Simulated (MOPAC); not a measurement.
# Si2NH3Cl2F2 (SMILES F[Si](F)(Cl)N[SiH2]Cl) at MNDOD

What is the adiabatic ionisation energy of Si2NH3Cl2F2 at MNDOD? 

The results are computed with MOPAC 23.2.5.

13 further runs of the same task are left out: 1 that didn't finish, 12 set aside as unsound or not needed.

## 1. The structure to begin with

The species is Si2NH3Cl2F2 (10 atoms), meant as a singlet with charge 0. SMILES: `F[Si](F)(Cl)N[SiH2]Cl`. All atoms were displaced at random from a relaxed shape. The run starts from this shape.

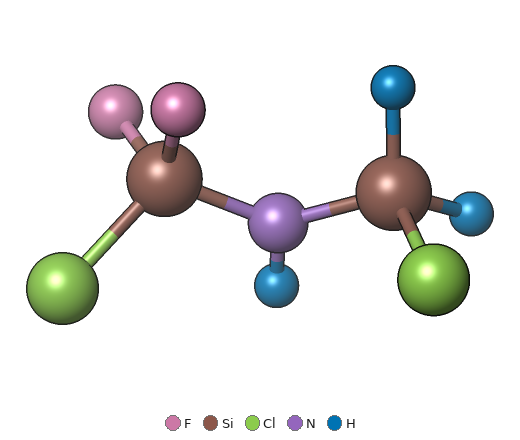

The structure, seen from a chosen angle (fluorine pink, silicon brown, chlorine green, nitrogen purple, hydrogen blue).

## 2. A structure relaxation at MNDOD

Input file input.mop:

```
CYCLES=300 SINGLET GNORM=0.02 GRADIENTS DISP PRECISE MNDOD AUX(PRECISION=6) THREADS=1
Cl2F2H3NSi2

F     -1.124460    -0.528314     1.710017
Si    -0.479201    -1.335792     0.529128
F     -1.642287    -2.143075    -0.175621
Cl     0.791521    -2.728589     1.276208
N      0.256976    -0.235627    -0.490818
Si     0.215451     1.464861    -0.473556
Cl     1.702764     2.280644     0.694724
H      0.947008    -0.663642    -1.170656
H     -1.070489     1.902225     0.058715
H      0.467618     1.964503    -1.872020
```

The run is started by

```console
$ mopac input.mop
```

input.out:

```text
MOPAC v23.2.5
MNDOD CALCULATION RESULTS
[...]
 *  GNORM      - EXIT WHEN GRADIENT NORM DROPS BELOW 0.020
[...]
           Empirical Formula: H3 N F2 Si2 Cl2  =    10 atoms
      MOLECULAR POINT GROUP   :   C1
[...]
 CYCLE:     1 TIME:   0.020 TIME LEFT:  2.00D  GRAD.:   278.445 HEAT: -261.8489
[...]
 CYCLE:    89 TIME:   0.016 TIME LEFT:  2.00D  GRAD.:     0.020 HEAT: -288.7863
[...]
     SCF FIELD WAS ACHIEVED
[...]
                              SUM =       -288.78630 KCAL/MOL = FINAL HEAT OF FORMATION
          TOTAL ENERGY            =      -1919.62672 EV
          ELECTRONIC ENERGY       =      -5701.82693 EV
          CORE-CORE REPULSION     =       3782.20022 EV
          COSMO AREA              =        174.25 SQUARE ANGSTROMS
          COSMO VOLUME            =        175.16 CUBIC ANGSTROMS
          GRADIENT NORM           =          0.01997          =       0.00631 PER ATOM
          IONIZATION POTENTIAL    =         12.265582 EV
          HOMO LUMO ENERGIES (EV) =        -12.266 -0.529
          NO. OF FILLED LEVELS    =         22
          MOLECULAR WEIGHT        =        182.1042         POINT GROUP:  C1
[...]
                             CARTESIAN COORDINATES
   1    F       -1.569856271    -0.774050069     1.704848969
   2   Si       -0.551512117    -1.421484170     0.535025025
   3    F       -1.488610473    -2.401579630    -0.462284394
   4   Cl        0.806608704    -2.659362823     1.464310197
   5    N        0.227217877    -0.141605175    -0.391864138
   6   Si        0.194842466     1.648614390    -0.259781089
   7   Cl        2.070288766     2.338279869     0.292982268
   8    H        0.796704405    -0.479637734    -1.171591542
   9    H       -0.747417314     2.041090520     0.715535381
  10    H       -0.106406169     2.210301295    -1.522305508
           Empirical Formula: H3 N F2 Si2 Cl2  =    10 atoms
[...]
              NET ATOMIC CHARGES AND DIPOLE CONTRIBUTIONS
  ATOM NO.   TYPE          CHARGE      No. of ELECS.   s-Pop       p-Pop       d-Pop
    1          F          -0.267440        7.2674     1.82391     5.44353
    2         Si           0.911505        3.0885     0.82868     1.55244     0.70738
    3          F          -0.277514        7.2775     1.82635     5.45117
    4         Cl          -0.162007        7.1620     1.95009     5.18529     0.02662
    5          N          -0.714764        5.7148     1.53202     4.18274
    6         Si           1.002114        2.9979     0.97515     1.64750     0.37524
    7         Cl          -0.221096        7.2211     1.95069     5.24879     0.02161
    8          H           0.220708        0.7793     0.77929
    9          H          -0.239675        1.2397     1.23967
   10          H          -0.251833        1.2518     1.25183
 DIPOLE           X         Y         Z       TOTAL
 POINT-CHG.     0.751     0.448    -0.811     1.193
 HYBRID         0.135    -0.164    -0.509     0.552
 SUM            0.887     0.284    -1.320     1.616
[...]
 * JOB ENDED NORMALLY *
[...]
```

It took 1.8 s on 1 thread of Arm Neoverse N1, shared host.

The path in brief:

```csv
step,energy from the first frame kept (eV),largest force (eV/Å)
0,0.0000,6.8546
4,-1.1069,0.5664
8,-1.1409,0.4448
12,-1.1497,0.0722
16,-1.1577,0.0616
20,-1.1596,0.0262
24,-1.1607,0.0239
28,-1.1614,0.0376
32,-1.1629,0.0704
36,-1.1651,0.0423
40,-1.1660,0.0163
44,-1.1661,0.0091
48,-1.1662,0.0089
52,-1.1664,0.0786
56,-1.1674,0.0382
60,-1.1677,0.0149
64,-1.1678,0.0116
68,-1.1678,0.0717
72,-1.1681,0.0054
76,-1.1681,0.0039
80,-1.1681,0.0006
84,-1.1681,0.0004
88,-1.1681,0.0004
```

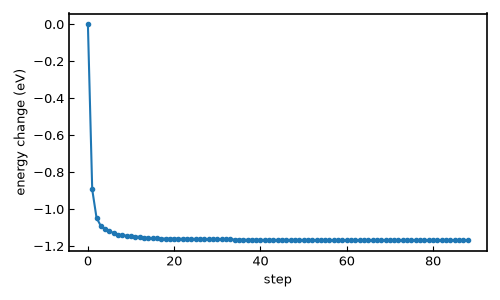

Energy along the run.

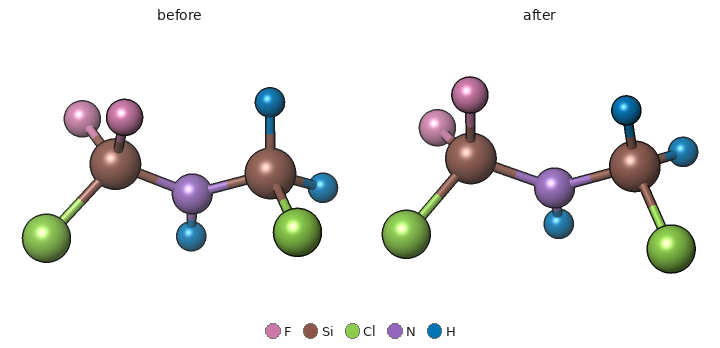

Before and after, at one scale.

After the run. Bond lengths: F1–Si2 1.681 Å, Si2–F3 1.683 Å, Si2–Cl4 2.059 Å, Si2–N5 1.762 Å, N5–Si6 1.795 Å, Si6–Cl7 2.073 Å, N5–H8 1.023 Å, Si6–H9 1.412 Å, Si6–H10 1.414 Å. Some angles: F1–Si2–F3 107.4°, F1–Si2–Cl4 108.5°, F1–Si2–N5 110.7°, F3–Si2–Cl4 106.5°, F3–Si2–N5 110.9°, Cl4–Si2–N5 112.5°, Si2–N5–Si6 132.7°, N5–Si6–Cl7 109.6°, Si2–N5–H8 114.0°, Si6–N5–H8 113.3°.

## 3. The doublet cation: a structure relaxation at MNDOD

Input file cl2f2h3nsi2.mop:

```
MNDOD GNORM=0.05 CYCLES=300 CHARGE=1 DISP UHF AUX(PRECISION=9) THREADS=1
job Cl2F2H3NSi2

F -1.569856 1 -0.774050 1 1.704849 1
Si -0.551512 1 -1.421484 1 0.535025 1
F -1.488610 1 -2.401580 1 -0.462284 1
Cl 0.806609 1 -2.659363 1 1.464310 1
N 0.227218 1 -0.141605 1 -0.391864 1
Si 0.194842 1 1.648614 1 -0.259781 1
Cl 2.070289 1 2.338280 1 0.292982 1
H 0.796704 1 -0.479638 1 -1.171592 1
H -0.747417 1 2.041091 1 0.715535 1
H -0.106406 1 2.210301 1 -1.522306 1
```

The run is started by

```console
$ mopac cl2f2h3nsi2.mop
```

cl2f2h3nsi2.out:

```text
MOPAC v23.2.5
MNDOD CALCULATION RESULTS
[...]
 *  GNORM      - EXIT WHEN GRADIENT NORM DROPS BELOW 0.050
[...]
           Empirical Formula: H3 N F2 Si2 Cl2  =    10 atoms
      MOLECULAR POINT GROUP   :   C1
[...]
 CYCLE:     1 TIME:   0.043 TIME LEFT:  2.00D  GRAD.:   181.401 HEAT: -18.20859
[...]
 CYCLE:    58 TIME:   0.016 TIME LEFT:  2.00D  GRAD.:     0.034 HEAT: -40.21928
[...]
     SCF FIELD WAS ACHIEVED
[...]
                              SUM =        -40.21928 KCAL/MOL = FINAL HEAT OF FORMATION
          TOTAL ENERGY            =      -1908.84804 EV
          ELECTRONIC ENERGY       =      -5674.66846 EV
          CORE-CORE REPULSION     =       3765.82042 EV
          COSMO AREA              =        174.91 SQUARE ANGSTROMS
          COSMO VOLUME            =        179.00 CUBIC ANGSTROMS
          GRADIENT NORM           =          0.03433          =       0.01086 PER ATOM
          IONIZATION POTENTIAL    =         17.150141 EV
          ALPHA SOMO LUMO (EV)    =        -17.172 -6.004
          BETA  SOMO LUMO (EV)    =        -17.150 -8.530
          NO. OF ALPHA ELECTRONS  =         22
          NO. OF BETA  ELECTRONS  =         21
          MOLECULAR WEIGHT        =        182.1042         POINT GROUP:  C1
[...]
                             CARTESIAN COORDINATES
   1    F       -1.608349003    -0.740055870     1.670669614
   2   Si       -0.612087422    -1.543614513     0.607721037
   3    F       -1.496852666    -2.477680692    -0.444447616
   4   Cl        0.985513973    -2.431388776     1.440263463
   5    N        0.095789818    -0.138305496    -0.519871850
   6   Si        0.218306897     1.826208155    -0.291273959
   7   Cl        2.082204957     2.069453863     0.444814756
   8    H        0.493610354    -0.464814543    -1.401772667
   9    H       -0.822367900     2.097113330     0.607315945
  10    H        0.028656800     2.259472454    -1.611140325
           Empirical Formula: H3 N F2 Si2 Cl2  =    10 atoms
[...]
              NET ATOMIC CHARGES AND DIPOLE CONTRIBUTIONS
  ATOM NO.   TYPE          CHARGE      No. of ELECS.   s-Pop       p-Pop       d-Pop
    1          F          -0.216669        7.2167     1.82274     5.39393
    2         Si           0.874386        3.1256     0.85615     1.57916     0.69030
    3          F          -0.214346        7.2143     1.82414     5.39021
    4         Cl           0.055116        6.9449     1.95099     4.96706     0.02684
    5          N          -0.301107        5.3011     1.63866     3.66245
    6         Si           0.966893        3.0331     1.03547     1.66403     0.33360
    7         Cl          -0.021822        7.0218     1.95063     5.04742     0.02377
    8          H           0.230547        0.7695     0.76945
    9          H          -0.183819        1.1838     1.18382
   10          H          -0.189180        1.1892     1.18918
 DIPOLE           X         Y         Z       TOTAL
 POINT-CHG.     1.760     1.928    -1.975     3.274
 HYBRID        -0.247    -0.058    -0.716     0.760
 SUM            1.514     1.870    -2.691     3.610
[...]
                    (S**2)  =    0.755948
[...]
 * JOB ENDED NORMALLY *
[...]
```

Wall time 1.3 s (1 thread of Arm Neoverse N1, shared host).

Steps, from the record of the run:

```csv
step,energy from the first frame kept (eV),largest force (eV/Å)
0,0.0000,5.5411
3,-0.8841,1.2445
6,-0.9189,1.1645
9,-0.9400,0.2260
12,-0.9440,0.0725
15,-0.9451,0.0272
18,-0.9456,0.0323
21,-0.9472,0.0959
24,-0.9493,0.0467
27,-0.9506,0.0820
30,-0.9530,0.0903
33,-0.9540,0.0993
36,-0.9543,0.0154
39,-0.9544,0.0156
42,-0.9544,0.0140
45,-0.9545,0.0031
48,-0.9545,0.0022
51,-0.9545,0.0030
54,-0.9545,0.0019
57,-0.9545,0.0009
```

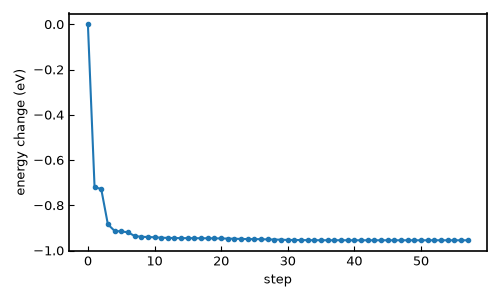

Energy along the run.

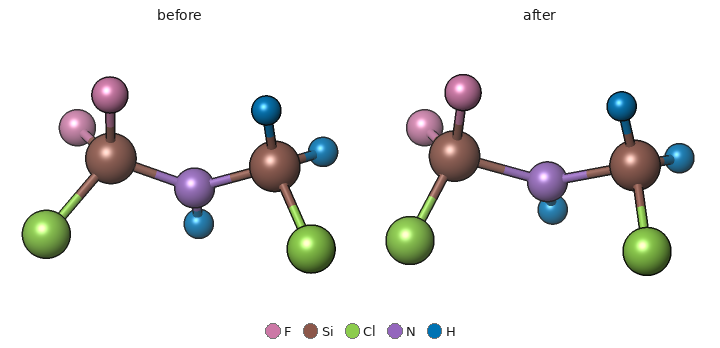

Before and after, at one scale.

After the run. Bond lengths: F1–Si2 1.664 Å, Si2–F3 1.662 Å, Si2–Cl4 2.008 Å, Si2–N5 1.936 Å, N5–Si6 1.982 Å, Si6–Cl7 2.019 Å, N5–H8 1.021 Å, Si6–H9 1.401 Å, Si6–H10 1.402 Å. Some angles: F1–Si2–F3 110.9°, F1–Si2–Cl4 115.1°, F1–Si2–N5 103.9°, F3–Si2–Cl4 115.9°, F3–Si2–N5 103.5°, Cl4–Si2–N5 105.8°, Si2–N5–Si6 132.5°, N5–Si6–Cl7 102.6°, Si2–N5–H8 114.4°, Si6–N5–H8 113.1°.

## 4. Outcome

At MNDOD:

| quantity | value |
| --- | --- |
| run 1, MNDOD: total energy at the end | -70.54498 Eh |
| run 1, MNDOD: dipole moment | 1.62 D |
| run 1, MNDOD: HOMO energy | -12.27 eV |
| run 1, MNDOD: LUMO energy | -0.53 eV |
| run 1, MNDOD: HOMO–LUMO gap | 11.74 eV |
| run 1, MNDOD: heat of formation | -288.8 kcal/mol |
| doublet cation: total energy at the end | -70.14887 Eh |
| doublet cation: HOMO energy (over α and β) | -17.15 eV |
| doublet cation: LUMO energy (over α and β) | -8.53 eV |
| doublet cation: heat of formation | -40.2 kcal/mol |
| doublet cation: ⟨S²⟩ | 0.756 |
| adiabatic ionisation energy (to the doublet cation, no zero-point term) | 10.779 eV |

In words: The adiabatic ionisation energy (to the doublet cation, no zero-point term) is 10.78 eV (249 kcal/mol). The optimisation (run 1, MNDOD) took 88 steps and changed the energy by -1.168 eV. The optimisation (doublet cation) took 57 steps and changed the energy by -0.954 eV.
